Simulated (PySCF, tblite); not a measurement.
# C₄H₅N: protonation, NMR shifts, electronic excitations

What do calculations give for the protonation, NMR shifts, electronic excitations of C₄H₅N (`c1cc[nH]c1`)?

Programs: tblite 0.8.0 and PySCF 2.14.0, with routines of our own; each step states its level. All values are computed. Atoms count from 0.

## 1. The starting structure

10 atoms, charge 0, multiplicity 1; geometry from: start built from the parent or by distance geometry.

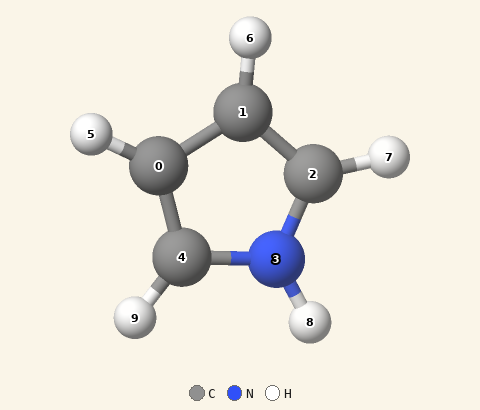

The starting geometry (carbon grey, nitrogen blue, hydrogen white).

## 2. Optimising the geometry with GFN2-xTB

Job settings and geometry (Å):

```
{"job": {"kind": "relax", "xc": "GFN2-xTB", "basis": "xTB"}, "charge": 0, "multiplicity": 1}
C      0.013500    -1.104600     0.420700
C     -1.114000    -0.318600     0.094400
C     -0.656400     0.887600    -0.349700
N      0.661800     0.860900    -0.343100
C      1.105100    -0.337700     0.150300
H     -0.066600    -2.115900     0.810500
H     -2.139800    -0.609400     0.209100
H     -1.254400     1.752300    -0.681800
H      1.327300     1.611800    -0.617600
H      2.141400    -0.617200     0.262000
```

The run is started by

```bash
> OMP_NUM_THREADS=1 python redox_run.py task.json out
```

The driver reads the jobs from task.json and runs them one after another.

The program printed:

```text
step      E/eV     max force
  0    -381.30865    3.143
  1    -381.36784    1.883
  2    -381.40348    0.373
  3    -381.41091    0.258
  4    -381.41858    0.270
  5    -381.42140    0.171
  6    -381.42295    0.144
  7    -381.42474    0.178
  8    -381.42563    0.119
  9    -381.42587    0.032
 10    -381.42593    0.020
 11    -381.42597    0.021
 12    -381.42599    0.013
 13    -381.42599    0.008
```

The steps of the relaxation:

```
step  energy from step 0 (eV)  largest force (eV/Å)
   0                   0.0000                3.1428
   1                  -0.0592                1.8833
   2                  -0.0948                0.3732
   3                  -0.1023                0.2578
   4                  -0.1099                0.2700
   5                  -0.1128                0.1713
   6                  -0.1143                0.1440
   7                  -0.1161                0.1782
   8                  -0.1170                0.1189
   9                  -0.1172                0.0324
  10                  -0.1173                0.0203
  11                  -0.1173                0.0212
  12                  -0.1173                0.0135
  13                  -0.1173                0.0085
```

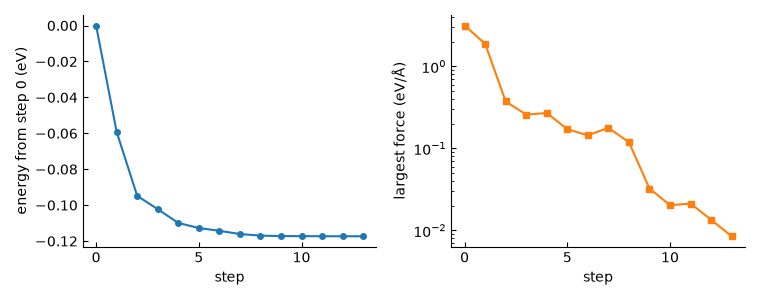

Energy and force, step by step.

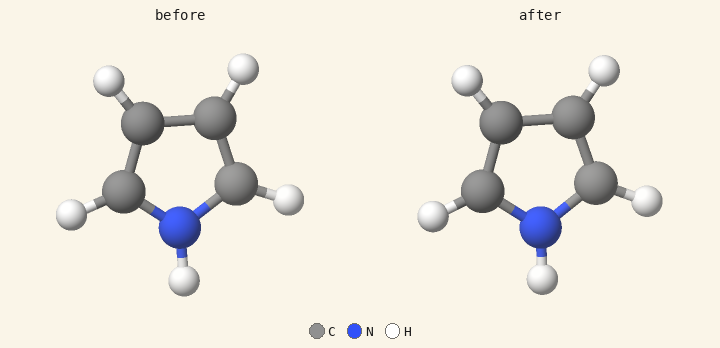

The geometry before (left) and after (right).

Close pairs (by a distance rule), those that changed most:

```
 bond  before (Å)  after (Å)  change (Å)
C2–N3       1.318      1.358      +0.040
N3–H8       1.040      1.006      -0.034
C2–H7       1.103      1.072      -0.030
C0–H5       1.087      1.072      -0.015
N3–C4       1.370      1.358      -0.011
C4–H9       1.079      1.072      -0.007
C0–C4       1.361      1.367      +0.006
C0–C1       1.413      1.409      -0.003
```

The final coordinates are the input of the step that follows.

## 3. Harmonic vibrations with GFN2-xTB

Job settings and geometry (Å):

```
{"job": {"kind": "ir", "xc": "GFN2-xTB", "basis": "xTB"}, "charge": 0, "multiplicity": 1}
C     -0.010680    -1.105632     0.421503
C     -1.134974    -0.317107     0.105246
C     -0.670128     0.884467    -0.352116
N      0.687565     0.850658    -0.324727
C      1.098531    -0.355883     0.144978
H     -0.023074    -2.105652     0.807529
H     -2.162577    -0.605267     0.204642
H     -1.201270     1.752405    -0.690146
H      1.294442     1.600256    -0.610579
H      2.139931    -0.588937     0.248614
```

The program printed:

```text
mode    cm-1     km/mol
  1     529.3     37.84
  2     587.2      0.00
  3     614.8     35.89
  4     758.4      0.00
  5     772.5     22.63
  6     822.1      8.10
  7     829.6      0.28
  8     842.1      0.00
  9     842.9      0.00
 10    1052.6     11.86
 11    1072.5     10.49
 12    1099.6      1.78
 13    1135.3      4.20
 14    1211.7     19.16
 15    1223.0      8.49
 16    1409.3      0.39
 17    1431.8      0.09
 18    1455.6     50.27
 19    1558.1      0.37
 20    3155.3      6.17
 21    3157.4     21.33
 22    3167.1     69.21
 23    3177.2     22.77
 24    3482.0      4.64
ZPE 211.662  H(298)-E 224.561  G(298)-E 144.139 kJ/mol  S 269.74 J/(mol K)
```

The strongest bands and the atoms that carry them (share of the mass-weighted mode):

```
cm⁻¹  km/mol                               atoms
 529    37.8  N3 46 %, H8 23 %, C2 12 %, C4 12 %
 615    35.9           H8 66 %, C2 11 %, C4 10 %
 772    22.6                    H7 39 %, H9 39 %
1212    19.2  N3 22 %, C0 20 %, C1 20 %, C2 13 %
1456    50.3                    C2 30 %, C4 29 %
3157    21.3           H7 38 %, H9 36 %, H5 11 %
3167    69.2  H5 30 %, H6 27 %, H9 21 %, H7 13 %
3177    22.8                    H6 41 %, H5 33 %
```

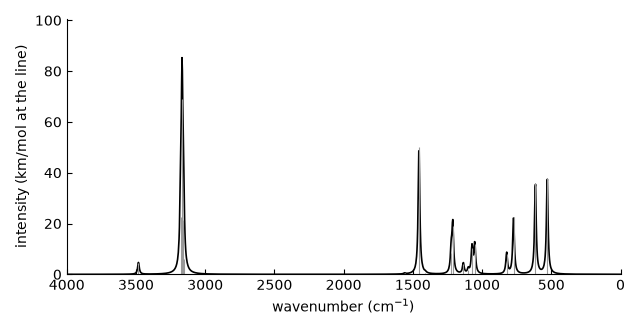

The infrared spectrum from these modes, unscaled. Lines are broadened to a width of 14 cm⁻¹ (Lorentzian).

## 4. Geometry optimisation at PBE0-D3(BJ)/def2-SVP

The job, as its differences from that of step 3:

```diff
@@ -1,2 +1,2 @@
-{"job": {"kind": "ir", "xc": "GFN2-xTB", "basis": "xTB"}, "charge": 0, "multiplicity": 1}
+{"job": {"xc": "PBE0", "basis": "def2-SVP", "d3": "d3bj", "grid": 1, "kind": "geom"}, "charge": 0, "multiplicity": 1}
 C     -0.010680    -1.105632     0.421503
```

The program printed:

```text
step   0  E = -209.78103677  max force = 0.012014
step   1  E = -209.78238924  max force = 0.002156
step   2  E = -209.78239595  max force = 0.000104
optimisation converged
```

Wall time 7.8 s (1 thread of Arm Neoverse V1, shared host).

Relaxation path:

```
step  energy from step 0 (eV)  largest force component (eV/Å)
   0                   0.0000                          0.6178
   1                  -0.0368                          0.1109
   2                  -0.0370                          0.0053
```

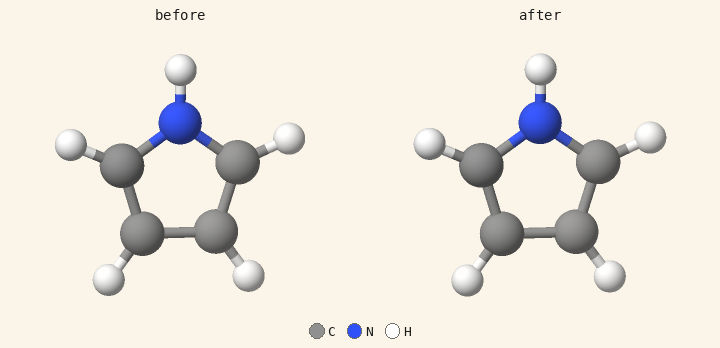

Before and after, at one scale.

Close pairs (by a distance rule), those that changed most:

| bond | before (Å) | after (Å) | change (Å) |
| --- | --- | --- | --- |
| C1–H6 | 1.072 | 1.088 | +0.016 |
| C0–H5 | 1.072 | 1.088 | +0.016 |
| C4–H9 | 1.072 | 1.088 | +0.016 |
| C2–H7 | 1.072 | 1.088 | +0.016 |
| C0–C1 | 1.409 | 1.422 | +0.013 |
| C0–C4 | 1.367 | 1.379 | +0.012 |
| C1–C2 | 1.367 | 1.379 | +0.012 |
| C2–N3 | 1.358 | 1.366 | +0.008 |

The end geometry stands in the next job.

```
                         at the end point                value
  point group (found at 0.08 Å tolerance)                  C2v
rotational constants (GHz, main isotopes)  9.190, 9.021, 4.552
                        dipole moment (D)                 2.05
```

## 5. Harmonic vibrations (C4H5N): PBE0-D3(BJ)/def2-SVP

Job settings and geometry (Å):

```
{"job": {"xc": "PBE0", "basis": "def2-SVP", "d3": "d3bj", "grid": 2, "kind": "hessian"}, "charge": 0, "multiplicity": 1}
C     -0.008952    -1.115805     0.421495
C     -1.144326    -0.320668     0.105080
C     -0.677899     0.893774    -0.352735
N      0.687362     0.853733    -0.321544
C      1.110118    -0.358516     0.145608
H     -0.009925    -2.132282     0.810047
H     -2.190123    -0.605439     0.201971
H     -1.210877     1.777502    -0.696506
H      1.294962     1.609150    -0.603471
H      2.168380    -0.589163     0.246124
```

The program printed:

```text
coarse grid: 8512 points
cycle   1  E = -209.7157802755  dE =  8.596e-01  |g| = 3.680e-01  |ddm| = 3.474e+00
cycle   2  E = -209.6873627834  dE =  2.842e-02  |g| = 4.984e-01  |ddm| = 9.867e-01
cycle   3  E = -209.7536755573  dE = -6.631e-02  |g| = 9.139e-02  |ddm| = 6.123e-01
cycle   4  E = -209.7555682732  dE = -1.893e-03  |g| = 2.718e-02  |ddm| = 1.039e-01
cycle   5  E = -209.7557423747  dE = -1.741e-04  |g| = 4.392e-03  |ddm| = 2.864e-02
cycle   6  E = -209.7557457922  dE = -3.418e-06  |g| = 2.151e-03  |ddm| = 4.974e-03
final grid: 82688 points
cycle   7  E = -209.7824102407  dE = -1.585e-05  |g| = 7.318e-03  |ddm| = 1.915e-02
cycle   8  E = -209.7824045970  dE =  5.644e-06  |g| = 9.088e-03  |ddm| = 1.382e-02
cycle   9  E = -209.7824233319  dE = -1.873e-05  |g| = 6.918e-04  |ddm| = 7.229e-03
cycle  10  E = -209.7824234424  dE = -1.105e-07  |g| = 2.110e-04  |ddm| = 7.468e-04
cycle  11  E = -209.7824234506  dE = -8.198e-09  |g| = 7.305e-05  |ddm| = 2.221e-04
cycle  12  E = -209.7824234519  dE = -1.309e-09  |g| = 2.413e-05  |ddm| = 9.461e-05
cycle  13  E = -209.7824234521  dE = -1.497e-10  |g| = 1.495e-06  |ddm| = 2.670e-05
cycle  14  E = -209.7824234521  dE = -2.728e-12  |g| = 1.227e-06  |ddm| = 2.677e-06
converged SCF energy = -209.7824234521

mode    cm-1
  1     537.1
  2     635.7
  3     653.1
  4     707.8
  5     736.8
  6     856.8
  7     874.0
  8     898.4
  9     904.3
 10    1038.3
 11    1066.6
 12    1098.0
 13    1166.1
 14    1205.7
 15    1305.4
 16    1462.3
 17    1502.3
 18    1532.2
 19    1603.4
 20    3263.3
 21    3274.2
 22    3287.6
 23    3293.8
 24    3710.6
ZPE 218.999  H(298)-E 231.701  G(298)-E 151.490 kJ/mol  S 269.03 J/(mol K)
```

Wall time 92 s (1 thread of Arm Neoverse V1, shared host); peak memory 1.4 GiB.

Zero-point energy 219.00 kJ/mol (xTB gave 211.66).

## 6. Single point (C4H5N): wB97X-D3(BJ)/def2-TZVP

Geometry: PBE0-D3(BJ)/def2-SVP.

The job, as its differences from that of step 5:

```diff
@@ -1,2 +1,2 @@
-{"job": {"xc": "PBE0", "basis": "def2-SVP", "d3": "d3bj", "grid": 2, "kind": "hessian"}, "charge": 0, "multiplicity": 1}
+{"job": {"kind": "sp", "xc": "wB97X", "basis": "def2-TZVP", "d3": "d3bj", "grid": 2}, "charge": 0, "multiplicity": 1}
 C     -0.008952    -1.115805     0.421495
```

The program printed:

```text
coarse grid: 8512 points
cycle   1  E = -210.3274329384  dE =  1.163e+00  |g| = 3.109e-01  |ddm| = 2.460e+00
cycle   2  E = -210.3416051110  dE = -1.417e-02  |g| = 2.550e-01  |ddm| = 4.289e-01
cycle   3  E = -210.3566189409  dE = -1.501e-02  |g| = 5.218e-02  |ddm| = 2.054e-01
cycle   4  E = -210.3572293179  dE = -6.104e-04  |g| = 2.111e-02  |ddm| = 7.199e-02
cycle   5  E = -210.3573250631  dE = -9.575e-05  |g| = 3.261e-03  |ddm| = 1.683e-02
cycle   6  E = -210.3573284558  dE = -3.393e-06  |g| = 1.139e-03  |ddm| = 8.355e-03
final grid: 82688 points
cycle   7  E = -210.3399908295  dE = -3.707e-05  |g| = 2.615e-03  |ddm| = 3.624e-02
cycle   8  E = -210.3399916439  dE = -8.144e-07  |g| = 2.160e-03  |ddm| = 4.316e-03
cycle   9  E = -210.3399925162  dE = -8.723e-07  |g| = 2.718e-04  |ddm| = 1.136e-03
cycle  10  E = -210.3399925402  dE = -2.400e-08  |g| = 1.879e-04  |ddm| = 4.633e-04
cycle  11  E = -210.3399925488  dE = -8.642e-09  |g| = 3.700e-05  |ddm| = 1.595e-04
converged SCF energy = -210.3399925488
```

Run time: 6.2 s. Hardware: 1 thread of Arm Neoverse V1, shared host; peak memory 0.65 GiB.

## 7. Geometry optimisation with GFN2-xTB

This step treats C4H6N+, `C1=CC[NH+]=C1`.

Job settings and geometry (Å):

```
{"job": {"kind": "relax", "xc": "GFN2-xTB", "basis": "xTB"}, "charge": 1, "multiplicity": 1}
C      0.007300    -1.121900     0.416200
C     -1.155100    -0.312000     0.082100
C     -0.660500     0.886200    -0.349500
N      0.684900     0.868400    -0.342100
C      1.106900    -0.362400     0.156900
H     -0.020900    -2.134000     0.801300
H     -2.189700    -0.599600     0.191000
H     -1.199400     1.786500    -0.691500
H      1.304000     1.602300    -0.604700
H      2.159000    -0.591800     0.251400
H     -0.684300     0.441700    -1.320200
```

The program printed:

```text
step      E/eV     max force
  0    -381.75523    4.858
  1    -382.36549    3.205
  2    -382.57395    1.696
  3    -382.79649    1.486
  4    -382.88441    1.414
  5    -382.97141    0.840
  6    -383.02310    0.700
  7    -383.06751    0.646
  8    -383.12460    0.529
  9    -383.16485    0.508
 10    -383.19271    0.465
 11    -383.22255    0.504
 12    -383.25091    0.518
 13    -383.26729    0.325
 14    -383.27697    0.262
 15    -383.28447    0.217
 16    -383.29287    0.245
 17    -383.30277    0.297
 18    -383.31233    0.317
 19    -383.31929    0.252
 20    -383.32464    0.254
 21    -383.32834    0.193
 22    -383.33085    0.123
 23    -383.33164    0.070
 24    -383.33218    0.040
 25    -383.33235    0.040
 26    -383.33244    0.023
 27    -383.33247    0.017
 28    -383.33249    0.016
 29    -383.33252    0.023
 30    -383.33254    0.019
 31    -383.33256    0.008
```

Along the way:

```csv
step,energy from step 0 (eV),largest force (eV/Å)
0,0.0000,4.8577
1,-0.6103,3.2045
2,-0.8187,1.6959
3,-1.0413,1.4859
4,-1.1292,1.4137
5,-1.2162,0.8397
6,-1.2679,0.7001
7,-1.3123,0.6459
8,-1.3694,0.5294
9,-1.4096,0.5077
10,-1.4375,0.4653
11,-1.4673,0.5037
12,-1.4957,0.5182
13,-1.5121,0.3253
14,-1.5217,0.2622
15,-1.5292,0.2173
16,-1.5376,0.2448
17,-1.5475,0.2974
18,-1.5571,0.3165
19,-1.5641,0.2522
20,-1.5694,0.2539
21,-1.5731,0.1929
22,-1.5756,0.1231
23,-1.5764,0.0704
24,-1.5770,0.0404
25,-1.5771,0.0401
26,-1.5772,0.0234
27,-1.5772,0.0173
28,-1.5773,0.0157
29,-1.5773,0.0231
30,-1.5773,0.0187
31,-1.5773,0.0081
```

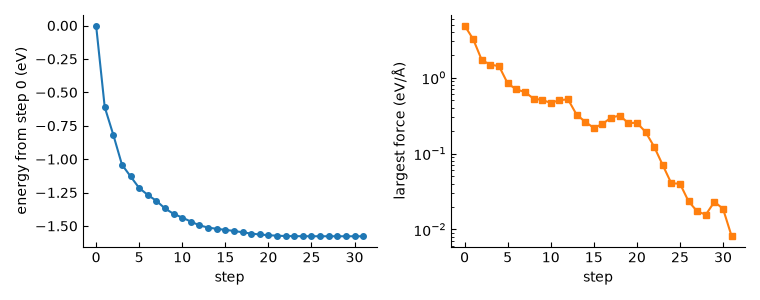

Energy and force, step by step.

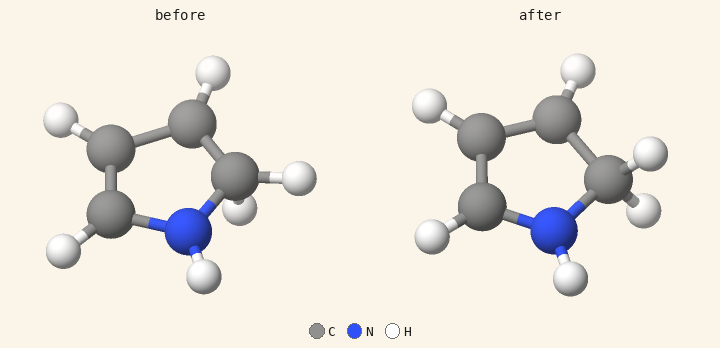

Before and after, at one scale.

Close pairs (by a distance rule), those that changed most:

```
  bond  before (Å)  after (Å)  change (Å)
 C1–C2       1.366      1.477      +0.111
 C0–C1       1.456      1.357      -0.099
 N3–C4       1.394      1.303      -0.091
 C2–N3       1.346      1.433      +0.087
 C0–C4       1.361      1.419      +0.058
C2–H10       1.068      1.097      +0.029
 N3–H8       0.995      1.013      +0.018
 C0–H5       1.083      1.073      -0.010
```

The next job starts from the end point, and lists it.

## 8. Infrared spectrum with GFN2-xTB

Job settings and geometry (Å):

```
{"job": {"kind": "ir", "xc": "GFN2-xTB", "basis": "xTB"}, "charge": 1, "multiplicity": 1}
C     -0.033341    -1.093486     0.510847
C     -1.118091    -0.440068     0.024342
C     -0.666611     0.807563    -0.624403
N      0.753975     0.767988    -0.443044
C      1.107916    -0.309161     0.198843
H     -0.011258    -2.029001     1.036222
H     -2.146823    -0.744462     0.080650
H     -1.109322     1.701529    -0.167461
H      1.379567     1.490418    -0.779294
H      2.133297    -0.537083     0.441127
H     -0.937123     0.849058    -1.687047
```

The program printed:

```text
mode    cm-1     km/mol
  1     353.6     21.71
  2     506.2     12.50
  3     687.6     79.24
  4     716.0     71.00
  5     792.8      1.02
  6     818.0      1.59
  7     889.1      6.15
  8     895.9      0.01
  9     904.8      1.31
 10     988.1     46.05
 11    1021.8     48.03
 12    1046.3      2.28
 13    1069.0      2.08
 14    1104.6      9.65
 15    1138.7      0.23
 16    1197.0      9.43
 17    1256.6     13.18
 18    1309.7    134.19
 19    1369.1     60.67
 20    1459.8     77.63
 21    1578.0     11.61
 22    2910.5     28.33
 23    2946.7     33.75
 24    3117.3     19.44
 25    3152.7     16.13
 26    3173.4     18.30
 27    3390.2    122.49
ZPE 238.017  H(298)-E 251.491  G(298)-E 168.115 kJ/mol  S 279.64 J/(mol K)
```

The strongest bands and the atoms that carry them (share of the mass-weighted mode):

| cm⁻¹ | km/mol | atoms |
| --- | --- | --- |
| 688 | 79.2 | H8 85 % |
| 716 | 71.0 | H6 38 %, C2 15 %, H10 13 %, H7 13 % |
| 988 | 46.0 | H6 32 %, C2 24 %, H8 10 % |
| 1022 | 48.0 | H7 20 %, H10 19 %, H5 13 %, C2 12 % |
| 1310 | 134.2 | H10 43 %, H7 43 % |
| 1369 | 60.7 | C4 30 %, C0 28 % |
| 1460 | 77.6 | C1 28 %, N3 23 %, C0 21 %, C4 18 % |
| 3390 | 122.5 | H8 93 % |

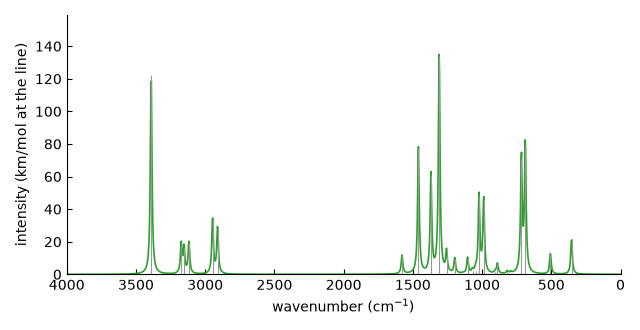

The infrared spectrum from these modes, unscaled. Lines are broadened to a width of 14 cm⁻¹ (Lorentzian).

## 9. Optimising the geometry at PBE0-D3(BJ)/def2-SVP

This step treats C4H6N+, `C1=CC[NH+]=C1`.

The job, as its differences from that of step 8:

```diff
@@ -1,2 +1,2 @@
-{"job": {"kind": "ir", "xc": "GFN2-xTB", "basis": "xTB"}, "charge": 1, "multiplicity": 1}
+{"job": {"xc": "PBE0", "basis": "def2-SVP", "d3": "d3bj", "grid": 1, "kind": "geom"}, "charge": 1, "multiplicity": 1}
 C     -0.033341    -1.093486     0.510847
```

The program printed:

```text
step   0  E = -210.12456974  max force = 0.012055
step   1  E = -210.12561276  max force = 0.003088
step   2  E = -210.12562701  max force = 0.000106
optimisation converged
```

Run time: 8.5 s. Hardware: 1 thread of Arm Neoverse V1, shared host.

Along the way:

```csv
step,energy from step 0 (eV),largest force component (eV/Å)
0,0.0000,0.6199
1,-0.0284,0.1588
2,-0.0288,0.0055
```

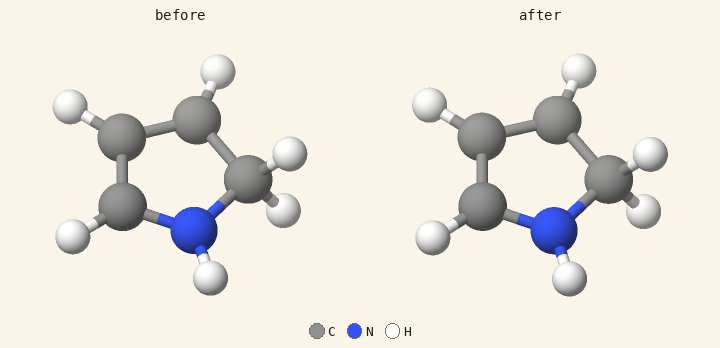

Before and after, at one scale.

Close pairs (by a distance rule), those that changed most:

```csv
bond,before (Å),after (Å),change (Å)
C1–H6,1.074,1.092,+0.017
C0–H5,1.073,1.089,+0.016
C4–H9,1.078,1.094,+0.016
C0–C4,1.419,1.433,+0.013
C2–N3,1.433,1.444,+0.012
C2–H7,1.097,1.106,+0.009
C2–H10,1.097,1.106,+0.009
N3–H8,1.013,1.018,+0.005
```

The next job starts from the end point, and lists it.

```
                         at the end point                value
  point group (found at 0.08 Å tolerance)                   Cs
rotational constants (GHz, main isotopes)  8.710, 8.264, 4.357
```

## 10. Harmonic vibrations (C4H6N+, C1=CC[NH+]=C1): PBE0-D3(BJ)/def2-SVP

Job settings and geometry (Å):

```
{"job": {"xc": "PBE0", "basis": "def2-SVP", "d3": "d3bj", "grid": 2, "kind": "hessian"}, "charge": 1, "multiplicity": 1}
C     -0.044824    -1.100157     0.519072
C     -1.121728    -0.437283     0.022730
C     -0.672668     0.810942    -0.631701
N      0.758859     0.767271    -0.445948
C      1.108241    -0.310411     0.202839
H     -0.026185    -2.047660     1.056083
H     -2.167760    -0.744804     0.078219
H     -1.103896     1.717972    -0.167512
H      1.401744     1.483719    -0.778414
H      2.154660    -0.522447     0.440511
H     -0.930732     0.848762    -1.706915
```

The program printed:

```text
coarse grid: 9128 points
cycle   1  E = -210.0809223548  dE =  1.036e+00  |g| = 2.379e-01  |ddm| = 3.445e+00
cycle   2  E = -210.0686197021  dE =  1.230e-02  |g| = 3.380e-01  |ddm| = 6.674e-01
cycle   3  E = -210.0983273957  dE = -2.971e-02  |g| = 5.491e-02  |ddm| = 3.662e-01
cycle   4  E = -210.0987463969  dE = -4.190e-04  |g| = 3.393e-02  |ddm| = 6.424e-02
cycle   5  E = -210.0990129578  dE = -2.666e-04  |g| = 3.545e-03  |ddm| = 2.834e-02
cycle   6  E = -210.0990154104  dE = -2.453e-06  |g| = 2.163e-03  |ddm| = 5.647e-03
final grid: 88056 points
cycle   7  E = -210.1256582637  dE = -1.855e-05  |g| = 6.130e-03  |ddm| = 1.935e-02
cycle   8  E = -210.1256536469  dE =  4.617e-06  |g| = 7.464e-03  |ddm| = 1.268e-02
cycle   9  E = -210.1256680831  dE = -1.444e-05  |g| = 1.411e-03  |ddm| = 7.618e-03
cycle  10  E = -210.1256686171  dE = -5.341e-07  |g| = 1.564e-04  |ddm| = 1.399e-03
cycle  11  E = -210.1256686228  dE = -5.716e-09  |g| = 2.436e-05  |ddm| = 1.671e-04
cycle  12  E = -210.1256686228  dE =  1.080e-11  |g| = 2.796e-05  |ddm| = 4.728e-05
cycle  13  E = -210.1256686230  dE = -1.797e-10  |g| = 1.845e-06  |ddm| = 2.160e-05
cycle  14  E = -210.1256686230  dE = -2.387e-12  |g| = 1.150e-06  |ddm| = 2.429e-06
converged SCF energy = -210.1256686230

mode    cm-1
  1     365.1
  2     512.8
  3     703.8
  4     718.0
  5     835.4
  6     869.8
  7     918.4
  8     966.9
  9    1007.0
 10    1024.7
 11    1037.3
 12    1076.2
 13    1128.4
 14    1169.4
 15    1218.7
 16    1298.9
 17    1355.4
 18    1369.1
 19    1502.7
 20    1565.0
 21    1679.2
 22    3060.4
 23    3111.1
 24    3251.9
 25    3264.3
 26    3288.8
 27    3618.7
ZPE 250.722  H(298)-E 263.848  G(298)-E 180.901 kJ/mol  S 278.21 J/(mol K)
```

Wall time 1.8 min (1 thread of Arm Neoverse V1, shared host); peak memory 1.4 GiB.

Zero-point energy 250.72 kJ/mol (xTB gave 238.02).

(Continued in part 2 of 4.)
